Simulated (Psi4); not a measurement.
## P$_{4}$: energy and gradient calculation

System: P$_{4}$, SMILES p12p3p1p23.
Method: PBE0/6-311+G**, RKS (Psi4 1.11).

The geometry comes from this level: PBE0-D4/def2-TZVP.

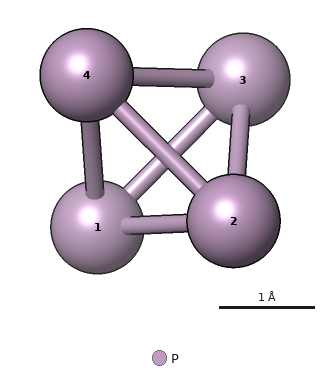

Fig. 1: The structure as given in the input (ball-and-stick view, seen at a tilt; atoms are numbered from 1 in the order of the input). Bond lengths as drawn: P–P 2.18 Å.

Key numbers:

| quantity | value |
| --- | --- |
| outcome | converged |
| total energy | −1364.967378 hartree |
| basis functions | 120 |
| largest force | 0.367 eV/Å |
| HOMO | −7.82 eV |
| LUMO | −0.85 eV |
| dipole moment | 0.00 D |
| hardware | 1 thread of Intel Xeon (Granite Rapids), 176 GiB of memory available, shared host |
| wall time | 5.7 s |
| peak memory | 0.5 GiB |

Input file (job.in):
```
memory 1.6 GB

molecule {
  0 1
  P     -0.724800    -0.100000     1.119400
  P      1.294900     0.109800     0.315700
  P     -0.185000    -1.091700    -0.749800
  P     -0.385100     1.081900    -0.685200
  units angstrom
  symmetry c1
}

set basis 6-311+G**
set scf_type df
set guess gwh

energy_value, wavefunction = gradient('pbe0', return_wfn=True)
```

Launch command:
```bash
psi4 job.in job.out -n 1
```

Output:
```
Psi4 1.11 release

gradient() will perform analytic gradient computation.

   => Loading Basis Set <=

    Name: 6-311+G**
    Role: ORBITAL
    Keyword: BASIS

         ---------------------------------------------------------
                                   SCF
                              RKS Reference
                        1 Threads,   1525 MiB Core
         ---------------------------------------------------------

  ==> Geometry <==

    Molecular point group: c1
    Full point group: C1

    Geometry (in Angstrom), charge = 0, multiplicity = 1:

       Center              X                  Y                   Z               Mass
    ------------   -----------------  -----------------  -----------------  -----------------
         P           -0.724800000000    -0.100000000000     1.119375000000    30.973761998420
         P            1.294900000000     0.109800000000     0.315675000000    30.973761998420
         P           -0.185000000000    -1.091700000000    -0.749825000000    30.973761998420
         P           -0.385100000000     1.081900000000    -0.685225000000    30.973761998420

  Running in c1 symmetry.

  Rotational constants: A =      0.11413  B =      0.11412  C =      0.11412 [cm^-1]
  Rotational constants: A =   3421.49232  B =   3421.34429  C =   3421.28712 [MHz]
  Nuclear repulsion =  327.132424195368571

  Charge       = 0
  Multiplicity = 1
  Electrons    = 60
  Nalpha       = 30
  Nbeta        = 30

  ==> Algorithm <==

  SCF Algorithm Type is DF.
  DIIS enabled.
  MOM disabled.
  Fractional occupation disabled.
  Guess Type is GWH.
  Energy threshold   = 1.00e-08
  Density threshold  = 1.00e-08
  Integral threshold = 1.00e-12

  ==> Primary Basis <==

  Basis Set: 6-311+G**
    Blend: 6-311+G**
    Number of shells: 56
    Number of basis functions: 120
    Number of Cartesian functions: 124
    Spherical Harmonics?: true
    Max angular momentum: 2

  ==> DFT Potential <==

   => LibXC <=

    Version 7.1.2

   => Composite Functional: PBE0 <=

    PBE0 Hyb-GGA Exchange-Correlation Functional

    Deriv               =              1
    GGA                 =           TRUE
    Meta                =          FALSE

    Exchange Hybrid     =           TRUE
    MP2 Hybrid          =          FALSE

   => Exchange Functionals <=

    0.7500   Perdew, Burke & Ernzerhof

   => Exact (HF) Exchange <=

    0.2500               HF

   => Correlation Functionals <=

    1.0000   Perdew, Burke & Ernzerhof

   => LibXC Density Thresholds  <==

    XC_HYB_GGA_XC_PBEH:  1.00E-15

   => Molecular Quadrature <=

    Radial Scheme          =       TREUTLER
    Pruning Scheme         =           NONE
    Nuclear Scheme         =       TREUTLER

    Blocking Scheme        =         OCTREE
    BS radius alpha        =              1
    Pruning alpha          =              1
    Radial Points          =             75
    Spherical Points       =            302
    Total Points           =          87723
    Total Blocks           =            759
    Max Points             =            256
    Max Functions          =            107
    Weights Tolerance      =       1.00E-15

   => Loading Basis Set <=

    Name: (6-311+G** AUX)
    Role: JKFIT
    Keyword: DF_BASIS_SCF

  ==> Integral Setup <==

  DFHelper Memory: AOs need 0.066 GiB; user supplied 0.901 GiB.
  SCF_SUBTYPE=INCORE selected. In-core MEM_DF algorithm will be used.
  Using in-core AOs.

  ==> MemDFJK: Density-Fitted J/K Matrices <==

    J tasked:                   Yes
    K tasked:                   Yes
    wK tasked:                   No
    Memory [MiB]:               922
    Algorithm:                 Core
    Schwarz Cutoff:           1E-12
    Mask sparsity (%):       3.7500
    Fitting Condition:        1E-10

   => Auxiliary Basis Set <=

  Basis Set: (6-311+G** AUX)
    Blend: HEAVY-AUG-CC-PVTZ-JKFIT
    Number of shells: 168
    Number of basis functions: 584
    Number of Cartesian functions: 720
    Spherical Harmonics?: true
    Max angular momentum: 4

  Cached 100.0% of DFT collocation blocks in 0.217 [GiB].

  Minimum eigenvalue in the overlap matrix is 4.4521581310E-04.
  Reciprocal condition number of the overlap matrix is 5.4410483169E-05.
    Using symmetric orthogonalization.

  ==> Pre-Iterations <==

  SCF Guess: Generalized Wolfsberg-Helmholtz applied to core Hamiltonian.

   -------------------------------------------------------
    Irrep   Nso     Nmo     Nalpha   Nbeta   Ndocc  Nsocc
   -------------------------------------------------------
     A        120     120      30      30      30       0
   -------------------------------------------------------
    Total     120     120      30      30      30       0
   -------------------------------------------------------

  ==> Iterations <==

                           Total Energy        Delta E     RMS |[F,P]|

   @DF-RKS iter   1: -1251.38810014499973   -1.25139e+03   9.15523e-01 ADIIS
   @DF-RKS iter   2: -1349.19552755614245   -9.78074e+01   1.04753e-01 ADIIS
   @DF-RKS iter   3: -1358.96303243810553   -9.76750e+00   5.17275e-02 DIIS/ADIIS
   @DF-RKS iter   4: -1363.26538897319347   -4.30236e+00   1.38564e-02 DIIS/ADIIS
   @DF-RKS iter   5: -1363.87256386758008   -6.07175e-01   1.04166e-02 DIIS/ADIIS
   @DF-RKS iter   6: -1364.84010786668955   -9.67544e-01   3.64100e-03 DIIS/ADIIS
   @DF-RKS iter   7: -1364.93736613973897   -9.72583e-02   1.74561e-03 DIIS/ADIIS
   @DF-RKS iter   8: -1364.96715359953532   -2.97875e-02   1.47374e-04 DIIS/ADIIS
   @DF-RKS iter   9: -1364.96722387338991   -7.02739e-05   1.24076e-04 DIIS/ADIIS
   @DF-RKS iter  10: -1364.96736445702686   -1.40584e-04   3.66968e-05 DIIS
   @DF-RKS iter  11: -1364.96737770638356   -1.32494e-05   3.73594e-06 DIIS
   @DF-RKS iter  12: -1364.96737786005156   -1.53668e-07   4.97601e-07 DIIS
   @DF-RKS iter  13: -1364.96737786189942   -1.84787e-09   1.38981e-07 DIIS
   @DF-RKS iter  14: -1364.96737786197195   -7.25322e-11   1.10967e-07 DIIS
   @DF-RKS iter  15: -1364.96737786209496   -1.23009e-10   1.05789e-08 DIIS
   @DF-RKS iter  16: -1364.96737786209383    1.13687e-12   1.01560e-09 DIIS
  Energy and wave function converged.

  ==> Post-Iterations <==

   Electrons on quadrature grid:
      Ntotal   =   60.0000122481 ; deviation = 1.225e-05

    Orbital Energies [Eh]
    ---------------------

    Doubly Occupied:

       1A    -77.238169     2A    -77.238165     3A    -77.238163
       4A    -77.238162     5A     -6.640099     6A     -6.639951
       7A     -6.639948     8A     -6.639947     9A     -4.775567
      10A     -4.774975    11A     -4.774972    12A     -4.774969
      13A     -4.773707    14A     -4.773705    15A     -4.773651
      16A     -4.773647    17A     -4.773646    18A     -4.773473
      19A     -4.773472    20A     -4.773470    21A     -0.855611
      22A     -0.568388    23A     -0.568378    24A     -0.568374
      25A     -0.369354    26A     -0.314978    27A     -0.314969
      28A     -0.314964    29A     -0.287361    30A     -0.287358

    Virtual:

      31A     -0.031084    32A     -0.031080    33A     -0.031072
      34A     -0.030141    35A     -0.030133    36A     -0.030129
      37A      0.022075    38A      0.059271    39A      0.059273
      40A      0.059278    41A      0.063994    42A      0.063995
      43A      0.070863    44A      0.075065    45A      0.075067
      46A      0.075071    47A      0.111082    48A      0.111087
      49A      0.111091    50A      0.142143    51A      0.142144
      52A      0.142150    53A      0.200116    54A      0.263627
      55A      0.263635    56A      0.263637    57A      0.266256
      58A      0.266258    59A      0.330094    60A      0.330105
      61A      0.330110    62A      0.359195    63A      0.359198
      64A      0.359200    65A      0.502213    66A      0.509737
      67A      0.509749    68A      0.509755    69A      0.553250
      70A      0.553251    71A      0.625959    72A      0.625962
      73A      0.625965    74A      0.732905    75A      0.732927
      76A      0.732936    77A      0.753274    78A      0.753277
      79A      0.753289    80A      0.796685    81A      0.824407
      82A      0.824409    83A      1.056835    84A      1.056850
      85A      1.056880    86A      1.067106    87A      1.067125
      88A      1.067135    89A      1.595771    90A      1.595777
      91A      1.595785    92A      1.620610    93A      1.620613
      94A      1.713106    95A      1.713110    96A      1.713113
      97A      1.864740    98A      1.910880    99A      1.910887
     100A      1.910903   101A      6.823560   102A      6.847218
     103A      6.847241   104A      6.847254   105A     13.922215
     106A     13.922225   107A     13.922226   108A     13.939995
     109A     13.939998   110A     13.940000   111A     13.955912
     112A     13.955914   113A     14.061660   114A     14.061665
     115A     14.061684   116A     14.291607   117A    163.170079
     118A    163.170538   119A    163.170566   120A    163.170578

    Final Occupation by Irrep:
              A
    DOCC [    30 ]
    NA   [    30 ]
    NB   [    30 ]

  @DF-RKS Final Energy: -1364.96737786209383

   => Energetics <=

    Nuclear Repulsion Energy =            327.1324241953685714
    One-Electron Energy =               -2540.2090607201389503
    Two-Electron Energy =                 918.0347325764389552
    DFT Exchange-Correlation Energy =     -69.9254739137624313
    Empirical Dispersion Energy =           0.0000000000000000
    VV10 Nonlocal Energy =                  0.0000000000000000
    Total Energy =                      -1364.9673778620940539

Computation Completed

Properties will be evaluated at   0.000000,   0.000000,   0.000000 [a0]

Properties computed using the SCF density matrix

 Multipole Moments:

 ------------------------------------------------------------------------------------
     Multipole            Electronic (a.u.)      Nuclear  (a.u.)        Total (a.u.)
 ------------------------------------------------------------------------------------

 L = 1.  Multiply by 2.5417464519 to convert [e a0] to [Debye]
 Dipole X            :         -0.0000198           -0.0000000           -0.0000198
 Dipole Y            :         -0.0000111           -0.0000000           -0.0000111
 Dipole Z            :         -0.0000090            0.0000000           -0.0000090
 Magnitude           :                                                    0.0000245

 ------------------------------------------------------------------------------------

	total time  =          4 seconds =       0.07 minutes

         ------------------------------------------------------------
                                   SCF GRAD
         ------------------------------------------------------------

  ==> Geometry <==

    Molecular point group: c1
    Full point group: C1

    Geometry (in Angstrom), charge = 0, multiplicity = 1:

       Center              X                  Y                   Z               Mass
    ------------   -----------------  -----------------  -----------------  -----------------
         P           -0.724800000000    -0.100000000000     1.119375000000    30.973761998420
         P            1.294900000000     0.109800000000     0.315675000000    30.973761998420
         P           -0.185000000000    -1.091700000000    -0.749825000000    30.973761998420
         P           -0.385100000000     1.081900000000    -0.685225000000    30.973761998420

  Nuclear repulsion =  327.132424195368571

  ==> Basis Set <==

  Basis Set: 6-311+G**
    Blend: 6-311+G**
    Number of shells: 56
    Number of basis functions: 120
    Number of Cartesian functions: 124
    Spherical Harmonics?: true
    Max angular momentum: 2

  ==> DFJKGrad: Density-Fitted SCF Gradients <==

    Gradient:                    1
    J tasked:                  Yes
    K tasked:                  Yes
    wK tasked:                  No
    Integrals threads:           1
    Memory [MiB]:             1144
    Schwarz Cutoff:          1E-12
    Fitting Condition:       1E-10

   => Auxiliary Basis Set <=

  Basis Set: (6-311+G** AUX)
    Blend: HEAVY-AUG-CC-PVTZ-JKFIT
    Number of shells: 168
    Number of basis functions: 584
    Number of Cartesian functions: 720
    Spherical Harmonics?: true
    Max angular momentum: 4

  ==> DFT Potential <==

   => LibXC <=

    Version 7.1.2

   => Composite Functional: PBE0 <=

    PBE0 Hyb-GGA Exchange-Correlation Functional

    Deriv               =              1
    GGA                 =           TRUE
    Meta                =          FALSE

    Exchange Hybrid     =           TRUE
    MP2 Hybrid          =          FALSE

   => Exchange Functionals <=

    0.7500   Perdew, Burke & Ernzerhof

   => Exact (HF) Exchange <=

    0.2500               HF

   => Correlation Functionals <=

    1.0000   Perdew, Burke & Ernzerhof

   => LibXC Density Thresholds  <==

    XC_HYB_GGA_XC_PBEH:  1.00E-15

   => Molecular Quadrature <=

    Radial Scheme          =       TREUTLER
    Pruning Scheme         =           NONE
    Nuclear Scheme         =       TREUTLER

    Blocking Scheme        =         OCTREE
    BS radius alpha        =              1
    Pruning alpha          =              1
    Radial Points          =             75
    Spherical Points       =            302
    Total Points           =          87723
    Total Blocks           =            759
    Max Points             =            256
    Max Functions          =            107
    Weights Tolerance      =       1.00E-15

  -Total Gradient:
     Atom            X                  Y                   Z
    ------   -----------------  -----------------  -----------------
       1        0.003849275438     0.000514609578    -0.005968796741
       2       -0.006867466924    -0.000632803552    -0.001692101888
       3        0.001035106963     0.005795936293     0.004017143638
       4        0.002007839642    -0.005720426701     0.003632343406

	total time  =          1 seconds =       0.02 minutes

    Psi4 run time: 0:00:04.82
```

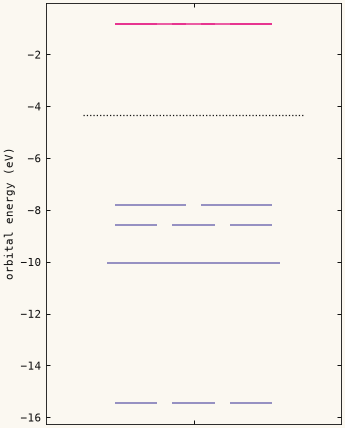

Fig. 2: Orbital energies near the frontier; the dotted line parts filled from empty levels, and levels within 0.02 eV of each other stand side by side. Highest filled −7.82 eV, lowest empty −0.85 eV, 6.97 eV apart.
